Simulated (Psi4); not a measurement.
# Excited-state calculation of MgCl

MgCl, multiplicity 2, SMILES [Mg][Cl], computed with TDHF/aug-cc-pCVDZ, UHF (Psi4 1.11).

The geometry comes from this level: PBE0-D4/def2-TZVP.

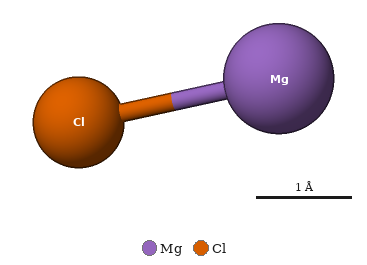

Fig. 1: The structure (ball-and-stick view, seen at an oblique angle). Sticks mark near contacts.

Input (job.inp):
```
memory 1600 mb

molecule {
  0 2
  Mg     0.955300    -0.365300     0.475300
  Cl    -0.925900     0.305200    -0.471200
  symmetry c1
  no_reorient
  no_com
}

set {
  basis aug-cc-pCVDZ
  reference uhf
  tdscf_states 3
  tdscf_tda false
  d_convergence 0.0001
  level_shift 0.1
  maxiter 100
}

energy("td-scf")
```

Launch command:
```bash
psi4 -i job.inp -o job.out -n 1
```

Output:
```
Psi4 1.11 release

   => Loading Basis Set <=

    Name: AUG-CC-PCVDZ
    Role: ORBITAL
    Keyword: BASIS

         ---------------------------------------------------------
                                   SCF
                              UHF Reference
                        1 Threads,   1525 MiB Core
         ---------------------------------------------------------

  ==> Geometry <==

    Molecular point group: c1
    Full point group: C1

    Geometry (in Angstrom), charge = 0, multiplicity = 2:

       Center              X                  Y                   Z               Mass
    ------------   -----------------  -----------------  -----------------  -----------------
         MG           0.955300000000    -0.365300000000     0.475300000000    23.985041697000
         CL          -0.925900000000     0.305200000000    -0.471200000000    34.968852682000

  Running in c1 symmetry.

  Rotational constants: A =    476.89420  B =      0.23586  C =      0.23575 [cm^-1]
  Rotational constants: A = 14296928.47372  B =   7070.97575  C =   7067.48031 [MHz]
  Nuclear repulsion =   48.845897330947736

  Charge       = 0
  Multiplicity = 2
  Electrons    = 29
  Nalpha       = 15
  Nbeta        = 14

  ==> Algorithm <==

  SCF Algorithm Type is DF.
  DIIS enabled.
  MOM disabled.
  Fractional occupation disabled.
  Guess Type is SAD.
  Energy threshold   = 1.00e-06
  Density threshold  = 1.00e-04
  Integral threshold = 1.00e-12

  ==> Primary Basis <==

  Basis Set: AUG-CC-PCVDZ
    Blend: AUG-CC-PCVDZ
    Number of shells: 28
    Number of basis functions: 72
    Number of Cartesian functions: 78
    Spherical Harmonics?: true
    Max angular momentum: 2

   => Loading Basis Set <=

    Name: (AUG-CC-PCVDZ AUX)
    Role: JKFIT
    Keyword: DF_BASIS_SCF

  ==> Integral Setup <==

  DFHelper Memory: AOs need 0.011 GiB; user supplied 1.118 GiB.
  SCF_SUBTYPE=INCORE selected. In-core MEM_DF algorithm will be used.
  Using in-core AOs.

  ==> MemDFJK: Density-Fitted J/K Matrices <==

    J tasked:                   Yes
    K tasked:                   Yes
    wK tasked:                   No
    Memory [MiB]:              1144
    Algorithm:                 Core
    Schwarz Cutoff:           1E-12
    Mask sparsity (%):       2.5849
    Fitting Condition:        1E-10

   => Auxiliary Basis Set <=

  Basis Set: (AUG-CC-PCVDZ AUX)
    Blend: DEF2-UNIVERSAL-JKFIT
    Number of shells: 72
    Number of basis functions: 240
    Number of Cartesian functions: 292
    Spherical Harmonics?: true
    Max angular momentum: 4

  Minimum eigenvalue in the overlap matrix is 1.7350712635E-03.
  Reciprocal condition number of the overlap matrix is 4.0413210290E-04.
    Using symmetric orthogonalization.

  ==> Pre-Iterations <==

  SCF Guess: Superposition of Atomic Densities via on-the-fly atomic UHF (no occupation information).

   -------------------------
    Irrep   Nso     Nmo
   -------------------------
     A         72      72
   -------------------------
    Total      72      72
   -------------------------

  ==> Iterations <==

                           Total Energy        Delta E     RMS |[F,P]|

   @DF-UHF iter SAD:  -658.62346463830568   -6.58623e+02   0.00000e+00
   @DF-UHF iter   1:  -659.14487266998970   -5.21408e-01   4.12485e-03 DIIS/ADIIS
   @DF-UHF iter   2:  -659.18026125450899   -3.53886e-02   1.77037e-03 DIIS/ADIIS
   @DF-UHF iter   3:  -659.18579550903871   -5.53425e-03   2.30375e-04 DIIS/ADIIS
   @DF-UHF iter   4:  -659.18637269628823   -5.77187e-04   1.00696e-04 DIIS/ADIIS
   @DF-UHF iter   5:  -659.18655536819801   -1.82672e-04   2.62518e-05 DIIS
   @DF-UHF iter   6:  -659.18656657156748   -1.12034e-05   6.61422e-06 DIIS
   @DF-UHF iter   7:  -659.18656720991089   -6.38343e-07   2.49755e-06 DIIS
  Energy and wave function converged.

  ==> Post-Iterations <==

   @Spin Contamination Metric:   9.011575731E-04
   @S^2 Expected:                7.500000000E-01
   @S^2 Observed:                7.509011576E-01
   @S   Expected:                5.000000000E-01
   @S   Observed:                5.000000000E-01

    Orbital Energies [Eh]
    ---------------------

    Alpha Occupied:

       1A   -104.777981     2A    -49.087388     3A    -10.504030
       4A     -7.971640     5A     -7.968968     6A     -7.968968
       7A     -3.825461     8A     -2.342986     9A     -2.340864
      10A     -2.340864    11A     -1.027268    12A     -0.477966
      13A     -0.425498    14A     -0.425498    15A     -0.290942

    Alpha Virtual:

      16A      0.011690    17A      0.011690    18A      0.023196
      19A      0.032884    20A      0.050396    21A      0.050396
      22A      0.091217    23A      0.149820    24A      0.153696
      25A      0.153696    26A      0.174165    27A      0.174165
      28A      0.210472    29A      0.210472    30A      0.214290
      31A      0.243368    32A      0.270408    33A      0.270408
      34A      0.311199    35A      0.427550    36A      0.508038
      37A      0.508038    38A      0.509710    39A      0.509710
      40A      0.553581    41A      0.553581    42A      0.583389
      43A      0.709168    44A      0.709168    45A      0.834761
      46A      0.989689    47A      0.989689    48A      1.219436
      49A      1.424392    50A      1.424392    51A      1.486350
      52A      1.486350    53A      1.525998    54A      1.672237
      55A      7.152167    56A      7.376375    57A      7.376375
      58A      7.386497    59A      7.386497    60A      7.403964
      61A      8.846999    62A      8.846999    63A      9.073968
      64A     12.501142    65A     12.501142    66A     12.661430
      67A     16.159471    68A     16.159471    69A     16.166614
      70A     16.166614    71A     16.173610    72A     20.243860

    Beta Occupied:

       1A   -104.777231     2A    -49.082380     3A    -10.503216
       4A     -7.968739     5A     -7.968693     6A     -7.968693
       7A     -3.814975     8A     -2.337003     9A     -2.337003
      10A     -2.334449    11A     -1.021498    12A     -0.463067
      13A     -0.424975    14A     -0.424975

    Beta Virtual:

      15A     -0.009532    16A      0.020396    17A      0.020396
      18A      0.027030    19A      0.051196    20A      0.081150
      21A      0.081150    22A      0.108553    23A      0.158007
      24A      0.163397    25A      0.163397    26A      0.174879
      27A      0.174879    28A      0.221493    29A      0.221493
      30A      0.243466    31A      0.266782    32A      0.297709
      33A      0.297709    34A      0.325775    35A      0.446038
      36A      0.510741    37A      0.510741    38A      0.524182
      39A      0.524182    40A      0.570828    41A      0.570828
      42A      0.596862    43A      0.722861    44A      0.722861
      45A      0.848820    46A      0.991237    47A      0.991237
      48A      1.221904    49A      1.424730    50A      1.424730
      51A      1.489663    52A      1.489663    53A      1.529661
      54A      1.678533    55A      7.168990    56A      7.377934
      57A      7.377934    58A      7.389068    59A      7.389068
      60A      7.406960    61A      8.850196    62A      8.850196
      63A      9.079955    64A     12.501375    65A     12.501375
      66A     12.664546    67A     16.159517    68A     16.159517
      69A     16.167115    70A     16.167115    71A     16.174260
      72A     20.245037

    Final Occupation by Irrep:
              A
    DOCC [    14 ]
    SOCC [     1 ]
    NA   [    15 ]
    NB   [    14 ]

  @DF-UHF Final Energy:  -659.18656720991089

   => Energetics <=

    Nuclear Repulsion Energy =             48.8458973309477358
    One-Electron Energy =               -1012.8626099579768152
    Two-Electron Energy =                 304.8301454171181604
    Total Energy =                       -659.1865672099108906

  UHF NO Occupations:
  HONO-2 :   13  A 1.9999272
  HONO-1 :   14  A 1.9997113
  HONO-0 :   15  A 1.0000000
  LUNO+0 :   16  A 0.0002887
  LUNO+1 :   17  A 0.0000728
  LUNO+2 :   18  A 0.0000728
  LUNO+3 :   19  A 0.0000104

Computation Completed

Properties will be evaluated at   0.000000,   0.000000,   0.000000 [a0]

Properties computed using the SCF density matrix

 Multipole Moments:

 ------------------------------------------------------------------------------------
     Multipole            Electronic (a.u.)      Nuclear  (a.u.)        Total (a.u.)
 ------------------------------------------------------------------------------------

 L = 1.  Multiply by 2.5417464519 to convert [e a0] to [Debye]
 Dipole X            :          9.2546348           -8.0817917            1.1728431
 Dipole Y            :         -1.9388783            1.5208516           -0.4180267
 Dipole Z            :          4.9493201           -4.3592202            0.5900999
 Magnitude           :                                                    1.3778698

 ------------------------------------------------------------------------------------

	total time  =          1 seconds =       0.02 minutes

******************************************************************************************
**********                               WARNING                                **********
**********       The names of excited state variables changed between 1.5       **********
**********     and 1.6. For a quick solution, remove the symmetry specifier     **********
**********   from the variable name. For full details, see 'Notes on Psivars'   **********
**********                        in the documentation.                         **********
******************************************************************************************

         ---------------------------------------------------------
                         TDSCF excitation energies
         ---------------------------------------------------------

  ==> Options <==

     Residual threshold  : 1.0000e-04
     Initial guess       : denominators
     Reference           : UHF
     Solver type         : RPA (Hamiltonian)

  ==> Requested Excitations <==

      3 singlet states with A symmetry

  ==> Seeking the lowest 3 singlet states with A symmetry

                        Generalized Hamiltonian Solver

  ==> Options <==

    Max number of iterations        = 60
    Eigenvector tolerance           = 1.0000e-04
    Max number of expansion vectors = 600

  => Iterations <=
                              Max[D[value]]     Max[|R|]   # vectors
  HamiltonianSolver iter   1:   1.88715e-01  1.45127e-01     12
  HamiltonianSolver iter   2:   1.00458e-02  4.75809e-02     18
  HamiltonianSolver iter   3:   5.05665e-04  1.52084e-02     24
  HamiltonianSolver iter   4:   5.61707e-05  8.93067e-03     30
  HamiltonianSolver iter   5:   1.10015e-05  3.13209e-03     36
  HamiltonianSolver iter   6:   9.26193e-07  1.23400e-03     42
  HamiltonianSolver iter   7:   1.62042e-07  5.82909e-04     48
  HamiltonianSolver iter   8:   2.07980e-08  1.38181e-04     50
  HamiltonianSolver iter   9:   2.46785e-09  9.89677e-05     52      Converged

******************************************************************************************
**********                               WARNING                                **********
**********  Length-gauge rotatory strengths are **NOT** gauge-origin invariant  **********
******************************************************************************************

                                    Excitation Energy         Total Energy        Oscillator Strength             Rotatory Strength
     #   Sym: GS->ES (Trans)        au              eV              au          au (length)    au (velocity)    au (length)    au (velocity)
    ---- -------------------- --------------- --------------- --------------- --------------- --------------- --------------- ---------------
     1        A->A (1 A)       0.12038         3.27570        -659.06619       0.2060          0.2083         -0.0000         -0.0000
     2        A->A (1 A)       0.12038         3.27570        -659.06619       0.2060          0.2083         -0.0000          0.0000
     3        A->A (1 A)       0.17809         4.84621        -659.00847       0.3310          0.3296          0.0000          0.0000

Contributing excitations and de-excitations
Only contributions with abs(coeff) > 1.00e-01 will be printed:

Excited State    1 (1 A):   0.12038 au   378.50 nm f = 0.2060
Alpha orbitals:
  Sums of squares: Xssq =  9.965813e-01; Yssq =  8.958610e-04; Xssq - Yssq =  9.956854e-01
     15a (a) ->  16a (a)    0.750042 (56.256%)
     15a (a) ->  20a (a)    0.637461 (40.636%)
     15a (a) ->  33a (a)   -0.151096 ( 2.283%)
Beta orbitals:
  Sums of squares: Xssq =  5.412816e-03; Yssq =  1.098247e-03; Xssq - Yssq =  4.314569e-03

Excited State    2 (1 A):   0.12038 au   378.50 nm f = 0.2060
Alpha orbitals:
  Sums of squares: Xssq =  9.965813e-01; Yssq =  8.958610e-04; Xssq - Yssq =  9.956854e-01
     15a (a) ->  17a (a)   -0.750042 (56.256%)
     15a (a) ->  21a (a)   -0.637461 (40.636%)
     15a (a) ->  32a (a)    0.151096 ( 2.283%)
Beta orbitals:
  Sums of squares: Xssq =  5.412816e-03; Yssq =  1.098247e-03; Xssq - Yssq =  4.314569e-03

Excited State    3 (1 A):   0.17809 au   255.84 nm f = 0.3310
Alpha orbitals:
  Sums of squares: Xssq =  9.998278e-01; Yssq =  5.108866e-04; Xssq - Yssq =  9.993169e-01
     15a (a) ->  18a (a)   -0.611522 (37.396%)
     15a (a) ->  19a (a)    0.181510 ( 3.295%)
     15a (a) ->  22a (a)   -0.724616 (52.507%)
     15a (a) ->  23a (a)   -0.190346 ( 3.623%)
     15a (a) ->  31a (a)    0.149156 ( 2.225%)
Beta orbitals:
  Sums of squares: Xssq =  8.174034e-04; Yssq =  1.342969e-04; Xssq - Yssq =  6.831065e-04

******************************************************************************************
**********                               WARNING                                **********
**********       The names of excited state variables changed between 1.5       **********
**********     and 1.6. For a quick solution, remove the symmetry specifier     **********
**********   from the variable name. For full details, see 'Notes on Psivars'   **********
**********                        in the documentation.                         **********
******************************************************************************************

    Psi4 run time: 0:00:01.39
```

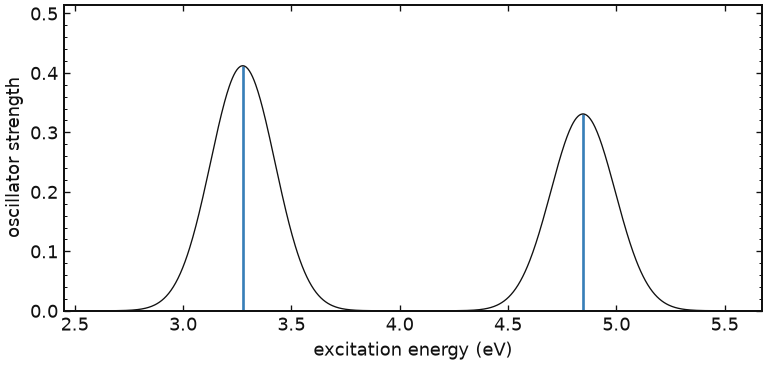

Fig. 2: Computed excitations as sticks (degenerate states added up, dark ones marked on the axis), with a Gaussian envelope of 0.35 eV full width at half maximum, scaled to the tallest. Of the 3 states the lowest lies at 3.28 eV (f = 0.206); the strongest line is at 3.28 eV, or 378 nm (f = 0.412, summed over 2 states that lie within 0.004 eV).

Results in brief:

- outcome: converged
- total energy: −659.186567 hartree
- basis functions: 72
- ⟨S²⟩: 0.751
- dipole moment: 3.50 D
- lowest excitation: 3.28 eV
- hardware: 1 thread of Intel Xeon (Granite Rapids), 192 GiB of memory available, shared host
- wall time: 2.2 s
- peak memory: 0.24 GiB

Settings noted for this run: d_convergence set to 0.0001; level_shift set to 0.1. These settings are looser than, or depart from, a standard set-up, so the numbers are not reference values for this system.
